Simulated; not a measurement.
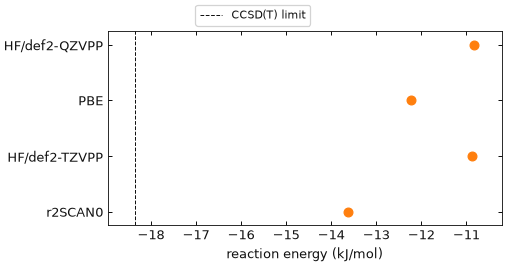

Electronic reaction energy of SnH₄S ([SH][SnH3]) + CH₄Se (C[SeH]) → CH₆SeSn (C[Se][SnH3]) + H₂S (S) (SMILES in brackets) at several levels (functionals in def2-TZVPP unless a basis is named), isolated molecules at PBE0-D4 triple-zeta geometries, minima by their frequencies, no zero-point or thermal terms. The line is frozen-core CCSD(T) at the basis limit (MP2 extrapolated from triple and quadruple zeta, plus CCSD(T) less MP2 in a smaller set). Core potentials past Kr. The limit lies 4.2 kJ/mol from CCSD(T)/def2-TZVPP, so the line itself is uncertain by a part of that.

### What do zero-point energy and temperature add?

Zero-point change −1.3 kJ/mol; at 298.15 K and 1 bar the CCSD(T) limit plus thermal terms gives an enthalpy of reaction of −17.3 and a free energy of −15.1 kJ/mol (harmonic PBE0-D4 modes, ideal gas).

### Give the values.

| level | kJ/mol | less CCSD(T) limit |
| --- | --- | --- |
| HF/def2-QZVPP | −10.8 | 7.5 |
| PBE | −12.2 | 6.1 |
| HF/def2-TZVPP | −10.9 | 7.5 |
| r2SCAN0 | −13.6 | 4.7 |
| CCSD(T) limit | −18.4 | 0.0 |

Note: no scalar relativity up to krypton; outer-core shells are correlated without core-valence functions, which makes the correlated values less sure; spin-orbit coupling is left out, and with Sn it can shift these values.
